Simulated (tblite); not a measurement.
Geometry relaxation, with input and output: Si5H11O (charge +1)

System: Si5H11O, charge +1, SMILES [OH2+][SiH]1[SiH2][SiH2][SiH2][SiH2]1.
Method: GFN2-xTB geometry optimisation, gas phase (tblite 0.8.0).

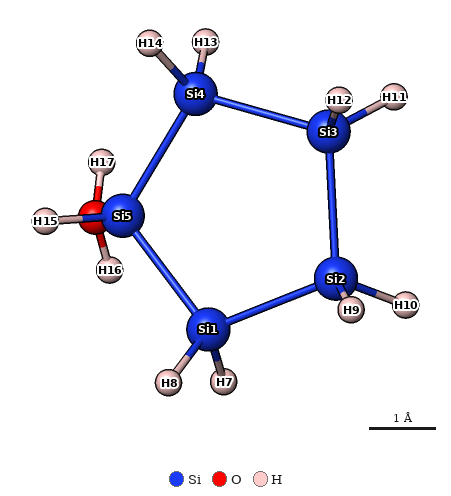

The starting structure (ball-and-stick view, seen at a tilt; atoms are numbered from 1 in the order of the input). Bond lengths as drawn: H–O 0.95 to 0.96 Å, H–Si 1.40 to 1.45 Å, O–Si 1.81 Å and Si–Si 2.20 to 2.24 Å.

## Input file
```
{"job": {"kind": "relax", "xc": "GFN2-xTB", "basis": "xTB"}, "charge": 1, "multiplicity": 1}
Si    -0.900415    -2.019926    -0.007809
Si     0.189144    -0.987105    -1.647080
Si     0.746387     1.049100    -0.909239
Si     0.009067     1.232335     1.186249
Si    -0.974883    -0.659729     1.726410
O     -2.710273    -0.322509     2.113863
H     -2.187580    -2.383068    -0.457996
H     -0.185610    -3.200852     0.349158
H      1.364590    -1.718880    -1.995227
H     -0.649333    -0.843385    -2.777315
H      0.146402     2.031850    -1.717319
H      2.151930     1.177215    -0.924423
H     -0.907492     2.317858     1.259907
H      1.125697     1.482880     2.075969
H     -0.366037    -1.256377     2.831564
H     -3.345071    -0.877073     1.676767
H     -2.936013     0.602626     2.252080
```

The first line tells a small driver script what to run in tblite; the rest is the geometry in Å.

Machine: 1 CPU thread, shared host.

Run as:
```bash
OMP_NUM_THREADS=1 python <driver script> task.json out
```

## Log
```
step      E/eV     max force
  0    -484.48891    2.231
  1    -484.76960    1.328
  2    -485.25225    1.234
  3    -485.44306    1.315
  4    -485.53918    1.154
  5    -485.60898    0.876
  6    -485.69579    0.585
  7    -485.76670    0.606
  8    -485.81113    0.462
  9    -485.83868    0.539
 10    -485.85684    0.505
 11    -485.87866    0.499
 12    -485.90475    0.512
 13    -485.92575    0.350
 14    -485.93653    0.245
 15    -485.94291    0.198
 16    -485.94777    0.178
 17    -485.95213    0.158
 18    -485.95574    0.139
 19    -485.95910    0.161
 20    -485.96367    0.231
 21    -485.97156    0.325
 22    -485.98202    0.363
 23    -485.99243    0.285
 24    -485.99970    0.238
 25    -486.00318    0.190
 26    -486.00493    0.319
 27    -486.00995    0.194
 28    -486.01357    0.203
 29    -486.01766    0.142
 30    -486.01907    0.131
 31    -486.02188    0.113
 32    -486.02319    0.115
 33    -486.02392    0.068
 34    -486.02445    0.063
 35    -486.02502    0.069
 36    -486.02577    0.080
 37    -486.02672    0.114
 38    -486.02762    0.105
 39    -486.02825    0.075
 40    -486.02864    0.040
 41    -486.02885    0.030
 42    -486.02896    0.026
 43    -486.02905    0.022
 44    -486.02915    0.027
 45    -486.02928    0.024
 46    -486.02941    0.034
 47    -486.02951    0.027
 48    -486.02956    0.013
 49    -486.02959    0.011
 50    -486.02961    0.014
 51    -486.02966    0.021
 52    -486.02975    0.028
 53    -486.02994    0.041
 54    -486.03029    0.055
 55    -486.03075    0.055
 56    -486.03110    0.038
 57    -486.03129    0.024
 58    -486.03142    0.029
 59    -486.03161    0.037
 60    -486.03190    0.041
 61    -486.03227    0.052
 62    -486.03274    0.062
 63    -486.03339    0.069
 64    -486.03434    0.091
 65    -486.03540    0.098
 66    -486.03611    0.071
 67    -486.03645    0.039
 68    -486.03673    0.046
 69    -486.03715    0.057
 70    -486.03779    0.068
 71    -486.03846    0.063
 72    -486.03892    0.033
 73    -486.03912    0.035
 74    -486.03929    0.032
 75    -486.03958    0.044
 76    -486.04004    0.063
 77    -486.04064    0.073
 78    -486.04130    0.073
 79    -486.04176    0.061
 80    -486.04194    0.063
 81    -486.04221    0.030
 82    -486.04234    0.025
 83    -486.04250    0.024
 84    -486.04272    0.039
 85    -486.04315    0.062
 86    -486.04385    0.086
 87    -486.04475    0.091
 88    -486.04552    0.069
 89    -486.04599    0.051
 90    -486.04624    0.037
 91    -486.04644    0.035
 92    -486.04667    0.050
 93    -486.04699    0.062
 94    -486.04745    0.060
 95    -486.04791    0.066
 96    -486.04828    0.044
 97    -486.04855    0.033
 98    -486.04876    0.034
 99    -486.04894    0.034
100    -486.04915    0.040
101    -486.04938    0.035
102    -486.04960    0.036
103    -486.04979    0.042
104    -486.04997    0.033
105    -486.05014    0.031
106    -486.05030    0.033
107    -486.05046    0.033
108    -486.05063    0.034
109    -486.05084    0.033
110    -486.05105    0.035
111    -486.05121    0.029
112    -486.05134    0.027
113    -486.05147    0.030
114    -486.05162    0.032
115    -486.05174    0.024
116    -486.05179    0.017
117    -486.05182    0.013
118    -486.05184    0.012
119    -486.05186    0.012
120    -486.05187    0.007
```

## Trajectory as extended XYZ (Å, eV, eV/Å), 13 of the 25 frames kept, from step=0 to step=120
```
17
Properties=species:S:1:pos:R:3:forces:R:3 step=0 energy=-484.48891
Si   -0.9004   -2.0199   -0.0078   -0.0730  -1.6150  -0.5990
Si    0.1891   -0.9871   -1.6471    0.6570  -0.1320  -0.9640
Si    0.7464    1.0491   -0.9092    0.4900   0.1770  -0.5190
Si    0.0091    1.2323    1.1862    1.0750   1.8160   0.7240
Si   -0.9749   -0.6597    1.7264   -0.2470  -0.3070   0.7640
O    -2.7103   -0.3225    2.1139    0.5150   0.1880   0.5170
H    -2.1876   -2.3831   -0.4580   -1.2760  -0.4340  -0.2410
H    -0.1856   -3.2009    0.3492    0.2050  -0.6930   0.3040
H     1.3646   -1.7189   -1.9952    0.4930  -0.4260  -0.2760
H    -0.6493   -0.8434   -2.7773   -0.5850  -0.0540  -0.9110
H     0.1464    2.0319   -1.7173   -0.4180   0.9860  -0.7030
H     2.1519    1.1772   -0.9244    1.0930   0.2770  -0.0540
H    -0.9075    2.3179    1.2599   -0.6950   0.8080   0.2790
H     1.1257    1.4829    2.0760    0.0240   0.0940   0.2860
H    -0.3660   -1.2564    2.8316    0.1690  -0.6270   1.5620
H    -3.3451   -0.8771    1.6768   -0.9250  -0.2710  -0.2430
H    -2.9360    0.6026    2.2521   -0.5000   0.2140   0.0730
17
Properties=species:S:1:pos:R:3:forces:R:3 step=10 energy=-485.85684
Si   -0.9084   -2.1863   -0.1063    0.0720  -0.0440  -0.0370
Si    0.2275   -1.0083   -1.7853   -0.0250   0.0460  -0.1030
Si    0.8212    1.1244   -1.0022    0.0190   0.1040  -0.0720
Si    0.0882    1.4039    1.2143    0.0510  -0.0040  -0.1020
Si   -0.6342   -0.7708    1.7506   -0.4610   0.0940   0.1830
O    -2.7876   -0.3215    2.1778    0.0200   0.0550  -0.1670
H    -2.3109   -2.5119   -0.4042    0.0170   0.0230   0.1310
H    -0.2519   -3.3976    0.3663    0.0070  -0.2730  -0.0810
H     1.4074   -1.7920   -2.1351    0.0480  -0.0320  -0.1030
H    -0.6499   -0.9129   -2.9508    0.0370  -0.0330  -0.0850
H     0.2058    2.1772   -1.8133    0.0880   0.0170  -0.0330
H     2.2737    1.3029   -0.9967   -0.0080   0.0540  -0.0720
H    -0.9507    2.4294    1.4036    0.0020  -0.1160   0.0870
H     1.1321    1.6260    2.2017    0.1650   0.2190   0.1340
H    -0.5292   -1.3051    3.1009   -0.0590  -0.0380   0.1540
H    -3.4802   -0.8228    1.7328    0.0180  -0.0100   0.0940
H    -3.0825    0.5904    2.2815    0.0100  -0.0620   0.0730
17
Properties=species:S:1:pos:R:3:forces:R:3 step=20 energy=-485.96367
Si   -0.8514   -2.2141   -0.0791   -0.0250  -0.0010  -0.1320
Si    0.2324   -1.0122   -1.8182    0.0040   0.0570   0.0200
Si    0.8329    1.1427   -1.0264    0.0490   0.0890  -0.0330
Si    0.1424    1.3816    1.2423   -0.0030  -0.0190  -0.2310
Si   -0.6725   -0.7790    1.8000    0.0310   0.0230   0.0140
O    -2.7954   -0.2879    2.0918    0.0320   0.0130  -0.1160
H    -2.2814   -2.4963   -0.3030    0.0190   0.0720   0.0270
H    -0.2881   -3.5172    0.2809    0.0540   0.0100   0.0040
H     1.4104   -1.7854   -2.2201    0.0110   0.0120   0.0190
H    -0.6187   -0.9456   -3.0120   -0.0090  -0.0020   0.0800
H     0.2622    2.2232   -1.8523    0.0260  -0.1370   0.1270
H     2.2903    1.3550   -1.0658   -0.1350  -0.0520   0.0080
H    -0.9452    2.3459    1.4666   -0.0640  -0.0270  -0.0090
H     1.1638    1.7612    2.2132    0.0970  -0.0110   0.0480
H    -0.6765   -1.2827    3.1710   -0.0580  -0.0180   0.0840
H    -3.5218   -0.8483    1.7953    0.0180   0.0900   0.0820
H    -3.1129    0.5843    2.3514   -0.0450  -0.1000   0.0060
17
Properties=species:S:1:pos:R:3:forces:R:3 step=30 energy=-486.01907
Si   -0.8172   -2.2009   -0.0804   -0.0380   0.0360   0.0480
Si    0.2512   -1.0015   -1.8142   -0.0250  -0.0190   0.0170
Si    0.8422    1.1322   -1.0315    0.0350   0.0840  -0.0100
Si    0.1654    1.3563    1.2224   -0.0460  -0.0890  -0.0300
Si   -0.6602   -0.7921    1.8332    0.0000   0.0040  -0.0200
O    -2.8203   -0.2030    1.8846    0.1020  -0.0110  -0.0820
H    -2.2655   -2.4037   -0.2461    0.0150  -0.0360  -0.0240
H    -0.2503   -3.5164    0.2236   -0.0130   0.0030   0.0380
H     1.4350   -1.7553   -2.2284    0.0130  -0.0290  -0.0200
H    -0.6426   -0.9432   -2.9698   -0.0180  -0.0060  -0.0350
H     0.2359    2.2085   -1.8216    0.0220  -0.0260   0.0230
H     2.2953    1.3288   -1.0922   -0.0450   0.0150   0.0020
H    -0.9803    2.2453    1.4513   -0.0110   0.0710   0.0140
H     1.2057    1.7692    2.1623    0.0170   0.0010   0.0590
H    -0.8200   -1.2550    3.2212   -0.0210   0.0160  -0.0340
H    -3.5059   -0.8812    1.8851    0.0320   0.0610   0.0530
H    -3.0979    0.5372    2.4362   -0.0190  -0.0740   0.0020
17
Properties=species:S:1:pos:R:3:forces:R:3 step=40 energy=-486.02864
Si   -0.8331   -2.2020   -0.0812    0.0260  -0.0070   0.0210
Si    0.2413   -1.0042   -1.8143    0.0060   0.0090   0.0120
Si    0.8380    1.1376   -1.0270    0.0010  -0.0050  -0.0030
Si    0.1529    1.3640    1.2255    0.0360  -0.0150   0.0090
Si   -0.6707   -0.7831    1.8188   -0.0110  -0.0020  -0.0170
O    -2.7976   -0.1951    1.8452   -0.0230   0.0000   0.0160
H    -2.2717   -2.4389   -0.2738   -0.0010  -0.0100   0.0060
H    -0.2573   -3.5028    0.2730   -0.0070   0.0110  -0.0050
H     1.4172   -1.7708   -2.2317    0.0130  -0.0030   0.0010
H    -0.6455   -0.9487   -2.9770   -0.0210   0.0100  -0.0100
H     0.2386    2.2128   -1.8186   -0.0220   0.0070  -0.0090
H     2.2863    1.3491   -1.0842    0.0090  -0.0090   0.0040
H    -0.9658    2.2901    1.4546    0.0010   0.0080   0.0130
H     1.1895    1.7387    2.1923   -0.0120   0.0000  -0.0100
H    -0.8287   -1.2491    3.2055   -0.0220   0.0100  -0.0100
H    -3.4627   -0.8925    1.8912    0.0220   0.0240   0.0030
H    -3.0603    0.5200    2.4372    0.0050  -0.0280  -0.0200
17
Properties=species:S:1:pos:R:3:forces:R:3 step=50 energy=-486.02961
Si   -0.8274   -2.2041   -0.0805    0.0010  -0.0030   0.0080
Si    0.2416   -1.0033   -1.8152   -0.0010   0.0020   0.0010
Si    0.8380    1.1394   -1.0300   -0.0050  -0.0070   0.0040
Si    0.1605    1.3624    1.2252    0.0000   0.0030   0.0090
Si   -0.6743   -0.7809    1.8144   -0.0070   0.0030  -0.0080
O    -2.7974   -0.1932    1.8370   -0.0060   0.0020  -0.0040
H    -2.2665   -2.4447   -0.2682    0.0020  -0.0060  -0.0010
H    -0.2545   -3.5045    0.2758    0.0080   0.0010   0.0000
H     1.4185   -1.7695   -2.2331   -0.0020   0.0040  -0.0050
H    -0.6526   -0.9440   -2.9735    0.0000   0.0020   0.0030
H     0.2284    2.2124   -1.8183    0.0000  -0.0010   0.0000
H     2.2872    1.3469   -1.0854    0.0000   0.0040  -0.0080
H    -0.9575    2.2889    1.4622    0.0070   0.0020   0.0020
H     1.1928    1.7372    2.1950    0.0080  -0.0060  -0.0030
H    -0.8565   -1.2391    3.1998    0.0020  -0.0050   0.0130
H    -3.4552   -0.8958    1.8935   -0.0020   0.0070  -0.0020
H    -3.0546    0.5167    2.4368   -0.0060  -0.0020  -0.0080
17
Properties=species:S:1:pos:R:3:forces:R:3 step=60 energy=-486.03190
Si   -0.8121   -2.2181   -0.0651    0.0340  -0.0160  -0.0170
Si    0.2325   -1.0007   -1.8072   -0.0130  -0.0050   0.0350
Si    0.8287    1.1381   -1.0198   -0.0080  -0.0270  -0.0210
Si    0.1817    1.3599    1.2420    0.0330  -0.0060   0.0170
Si   -0.6934   -0.7726    1.8188   -0.0080  -0.0200   0.0020
O    -2.8173   -0.1831    1.8014    0.0190   0.0040  -0.0070
H    -2.2392   -2.5126   -0.2673    0.0070   0.0050   0.0160
H    -0.1944   -3.4978    0.3006   -0.0090   0.0400   0.0010
H     1.4075   -1.7497   -2.2575   -0.0080  -0.0140  -0.0070
H    -0.6833   -0.9195   -2.9460   -0.0080  -0.0170  -0.0130
H     0.1903    2.1938   -1.8060   -0.0090   0.0370  -0.0020
H     2.2728    1.3543   -1.1192    0.0170   0.0190   0.0140
H    -0.8936    2.3268    1.5034   -0.0200   0.0030   0.0080
H     1.2445    1.6883    2.1970   -0.0060  -0.0170  -0.0070
H    -0.9027   -1.2267    3.2035    0.0040   0.0080  -0.0090
H    -3.4704   -0.8890    1.8670   -0.0140   0.0000  -0.0050
H    -3.0810    0.5334    2.3899   -0.0110   0.0070  -0.0040
17
Properties=species:S:1:pos:R:3:forces:R:3 step=70 energy=-486.03779
Si   -0.7520   -2.2407   -0.0261    0.0310  -0.0340  -0.0080
Si    0.1991   -0.9952   -1.7994    0.0010   0.0370   0.0540
Si    0.7989    1.1507   -1.0174   -0.0100  -0.0660   0.0160
Si    0.2478    1.3306    1.2758    0.0380  -0.0210   0.0280
Si   -0.7364   -0.7597    1.8235    0.0140   0.0040   0.0580
O    -2.8664   -0.1513    1.6956    0.0320  -0.0010  -0.0010
H    -2.1426   -2.6727   -0.2168   -0.0260  -0.0080   0.0010
H    -0.0165   -3.4423    0.3855   -0.0110   0.0350  -0.0110
H     1.3433   -1.7383   -2.3270    0.0230  -0.0070  -0.0090
H    -0.7822   -0.9127   -2.8809   -0.0270  -0.0010  -0.0380
H     0.0897    2.2028   -1.7458   -0.0070   0.0320  -0.0220
H     2.2303    1.4160   -1.1688    0.0060   0.0060  -0.0110
H    -0.7212    2.3741    1.6304   -0.0340   0.0230   0.0110
H     1.3775    1.5114    2.1958   -0.0290  -0.0130  -0.0300
H    -1.0166   -1.1847    3.2051   -0.0130   0.0100  -0.0130
H    -3.5231   -0.8529    1.7680   -0.0020  -0.0060  -0.0170
H    -3.1591    0.5900    2.2379    0.0150   0.0100  -0.0070
17
Properties=species:S:1:pos:R:3:forces:R:3 step=80 energy=-486.04194
Si   -0.6999   -2.2513    0.0231    0.0090  -0.0060  -0.0050
Si    0.1500   -0.9825   -1.7868    0.0050   0.0120   0.0320
Si    0.7538    1.1578   -1.0057   -0.0020  -0.0250   0.0050
Si    0.2906    1.2833    1.3117    0.0340  -0.0090  -0.0080
Si   -0.7728   -0.7605    1.8663    0.0150  -0.0120  -0.0130
O    -2.8657   -0.1212    1.5780    0.0080   0.0020  -0.0310
H    -2.0454   -2.8151   -0.1460   -0.0140  -0.0100   0.0030
H     0.1568   -3.3603    0.4496    0.0030  -0.0250   0.0020
H     1.2797   -1.7020   -2.3769    0.0100  -0.0070   0.0050
H    -0.8797   -0.9115   -2.8248   -0.0260   0.0060  -0.0180
H    -0.0014    2.2126   -1.6843   -0.0170   0.0190  -0.0140
H     2.1710    1.4578   -1.2232   -0.0160  -0.0080   0.0090
H    -0.5669    2.3851    1.7582   -0.0470   0.0390   0.0150
H     1.4809    1.3331    2.1629    0.0310   0.0070   0.0250
H    -1.1631   -1.1394    3.2345    0.0140  -0.0050  -0.0040
H    -3.5394   -0.8086    1.6312   -0.0050   0.0060  -0.0110
H    -3.1782    0.6476    2.0678   -0.0010   0.0150   0.0050
17
Properties=species:S:1:pos:R:3:forces:R:3 step=90 energy=-486.04624
Si   -0.6724   -2.2755    0.0545   -0.0010  -0.0110  -0.0050
Si    0.0994   -0.9736   -1.7671    0.0120  -0.0070   0.0160
Si    0.6939    1.1685   -0.9877    0.0240  -0.0270   0.0090
Si    0.3207    1.2685    1.3477    0.0020  -0.0080  -0.0050
Si   -0.7603   -0.7709    1.8834   -0.0090  -0.0110  -0.0090
O    -2.8328   -0.0902    1.4786    0.0320   0.0040  -0.0140
H    -1.9942   -2.9008   -0.0853   -0.0130   0.0000   0.0000
H     0.2365   -3.3463    0.4733    0.0040  -0.0110  -0.0040
H     1.2369   -1.6709   -2.3706   -0.0040   0.0000  -0.0110
H    -0.9429   -0.9086   -2.7941   -0.0180  -0.0120   0.0030
H    -0.0666    2.2270   -1.6568   -0.0060   0.0040   0.0210
H     2.1101    1.4489   -1.2303    0.0050   0.0230  -0.0100
H    -0.5116    2.3737    1.8385   -0.0050   0.0180   0.0160
H     1.5383    1.2662    2.1652   -0.0080   0.0280  -0.0060
H    -1.2064   -1.1278    3.2401   -0.0010  -0.0030  -0.0040
H    -3.5317   -0.7533    1.4982   -0.0050  -0.0140  -0.0080
H    -3.1463    0.6903    1.9482   -0.0070   0.0260   0.0100
17
Properties=species:S:1:pos:R:3:forces:R:3 step=100 energy=-486.04915
Si   -0.6611   -2.3030    0.0671    0.0110   0.0230   0.0260
Si    0.0735   -0.9775   -1.7533    0.0180  -0.0170   0.0010
Si    0.6743    1.1632   -0.9710    0.0180   0.0200   0.0040
Si    0.3271    1.2627    1.3687    0.0170  -0.0200   0.0050
Si   -0.7482   -0.7854    1.8891   -0.0020  -0.0010   0.0030
O    -2.7967   -0.0626    1.4185    0.0360  -0.0020  -0.0160
H    -1.9798   -2.9418   -0.0456   -0.0010  -0.0020  -0.0110
H     0.2704   -3.3605    0.4722   -0.0120   0.0010  -0.0030
H     1.2119   -1.6569   -2.3769   -0.0190   0.0000  -0.0130
H    -0.9901   -0.9242   -2.7605    0.0040   0.0020   0.0090
H    -0.1042    2.2289   -1.6090   -0.0090  -0.0120   0.0020
H     2.0830    1.4642   -1.2407   -0.0220   0.0000   0.0010
H    -0.4940    2.3626    1.8922   -0.0200   0.0080  -0.0130
H     1.5579    1.2760    2.1646    0.0050  -0.0030   0.0040
H    -1.2299   -1.1292    3.2372   -0.0020  -0.0020  -0.0110
H    -3.5075   -0.7123    1.4044   -0.0180  -0.0260  -0.0060
H    -3.1160    0.7209    1.8786   -0.0040   0.0300   0.0160
17
Properties=species:S:1:pos:R:3:forces:R:3 step=110 energy=-486.05105
Si   -0.6396   -2.3145    0.0921    0.0230  -0.0060   0.0250
Si    0.0587   -0.9798   -1.7342   -0.0090  -0.0250  -0.0030
Si    0.6516    1.1618   -0.9526    0.0190   0.0200   0.0030
Si    0.3523    1.2498    1.3940    0.0010  -0.0280   0.0170
Si   -0.7447   -0.7898    1.9060    0.0000  -0.0070  -0.0080
O    -2.7563   -0.0348    1.3490    0.0050   0.0100  -0.0070
H    -1.9422   -2.9858   -0.0203   -0.0110   0.0130  -0.0090
H     0.3082   -3.3593    0.4910    0.0030   0.0080   0.0060
H     1.1696   -1.6517   -2.4104    0.0030   0.0000  -0.0010
H    -1.0406   -0.9260   -2.7018   -0.0100   0.0150  -0.0100
H    -0.1704    2.2140   -1.5589    0.0070  -0.0110  -0.0040
H     2.0468    1.4894   -1.2554   -0.0170   0.0090  -0.0050
H    -0.4678    2.3477    1.9259    0.0030   0.0050  -0.0060
H     1.5919    1.2515    2.1772   -0.0150   0.0020  -0.0020
H    -1.2905   -1.1256    3.2309    0.0110  -0.0020   0.0050
H    -3.4749   -0.6753    1.3042   -0.0090   0.0000  -0.0010
H    -3.0815    0.7532    1.7989   -0.0030  -0.0030  -0.0010
17
Properties=species:S:1:pos:R:3:forces:R:3 step=120 energy=-486.05187
Si   -0.6246   -2.3213    0.1058    0.0010  -0.0040  -0.0010
Si    0.0496   -0.9837   -1.7273   -0.0020   0.0010   0.0020
Si    0.6440    1.1583   -0.9439    0.0040   0.0050  -0.0030
Si    0.3621    1.2366    1.4056    0.0000   0.0010   0.0010
Si   -0.7460   -0.7951    1.9142   -0.0040   0.0000   0.0020
O    -2.7456   -0.0230    1.3202    0.0030  -0.0020   0.0000
H    -1.9229   -2.9996   -0.0169    0.0000   0.0020   0.0040
H     0.3341   -3.3526    0.5126    0.0000  -0.0010   0.0010
H     1.1482   -1.6510   -2.4269    0.0040  -0.0020  -0.0020
H    -1.0658   -0.9159   -2.6765   -0.0030   0.0030  -0.0030
H    -0.1983    2.2005   -1.5393   -0.0030  -0.0010  -0.0010
H     2.0274    1.5108   -1.2667    0.0030   0.0000  -0.0020
H    -0.4440    2.3456    1.9358   -0.0030   0.0000   0.0020
H     1.6026    1.2302    2.1861   -0.0010  -0.0020   0.0010
H    -1.3059   -1.1267    3.2342    0.0010   0.0030  -0.0010
H    -3.4689   -0.6570    1.2589   -0.0030   0.0030   0.0000
H    -3.0755    0.7689    1.7598    0.0020  -0.0040   0.0000
```

## Key numbers

- outcome: converged
- total energy: −486.0519 eV
- wall time: 13 s
- peak memory: 0.18 GiB

Hardware used: one thread of Intel Xeon Platinum 8175M. The machine was shared with other jobs.
